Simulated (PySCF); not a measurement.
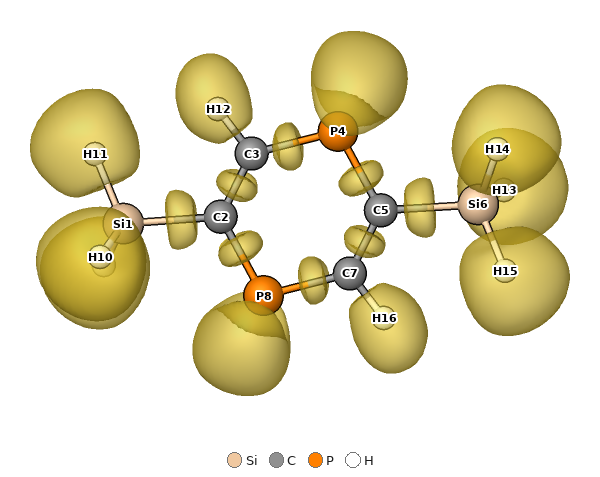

Figure. C₄H₈P₂Si₂ (SMILES [SiH3]c1cpc([SiH3])cp1). Isosurface of the electron localisation function at 0.8 (yellow), seen at a tilt. Core shells and regions of very low density are left out.

Geometry: GFN2-xTB.

These are results of PBE0/pcSseg-1, SCF density, gas phase, non-relativistic (PySCF 2.14.0), not measurements.

Input

```
{"job": {"kind": "nmr", "xc": "PBE0", "basis": "pcSseg-1"}, "charge": 0, "multiplicity": 1}
Si     3.444774    -0.171695    -0.278804
C      1.553616    -0.109079    -0.114071
C      0.922229    -0.819115     0.878773
P     -0.763404    -0.932577     1.292608
C     -1.554438     0.099189     0.121545
Si    -3.445494     0.183481     0.278842
C     -0.922786     0.801411    -0.877686
P      0.761687     0.914857    -1.292318
H      3.783485    -0.491218    -1.665922
H      3.987187     1.140351     0.081080
H      3.950944    -1.200793     0.632671
H      1.555599    -1.415340     1.533446
H     -4.025868    -0.961488    -0.428220
H     -3.798810     0.140847     1.697099
H     -3.900268     1.431457    -0.339226
H     -1.556051     1.398657    -1.531227
```

Launched as:

```sh
OMP_NUM_THREADS=1 python probes_run.py task.json out
```

Q: Identify the bonds, lone pairs and shells in this picture.

A: The ELF exceeds this value in two regions between bonded C–C atoms (shared pairs), four regions between bonded C–P atoms (shared pairs), two regions between bonded C–Si atoms (shared pairs), eight regions around hydrogen nuclei and two lobes on P, pointing away from the bonds (lone pairs).

Values along some short contacts:
C–C (1.37 Å): the ELF peaks at about 0.95 between the atoms (a covalent bond). C–P (1.74 Å): the ELF peaks at about 0.95 between the atoms (a covalent bond).

Run time: the PBE0/pcSseg-1 NMR shielding run behind this (16 atoms in its input) needed 74 s of wall time on one thread of Intel Xeon Platinum 8259CL, with a peak memory of 0.95 GiB. The host was shared with other jobs, which can slow a run.
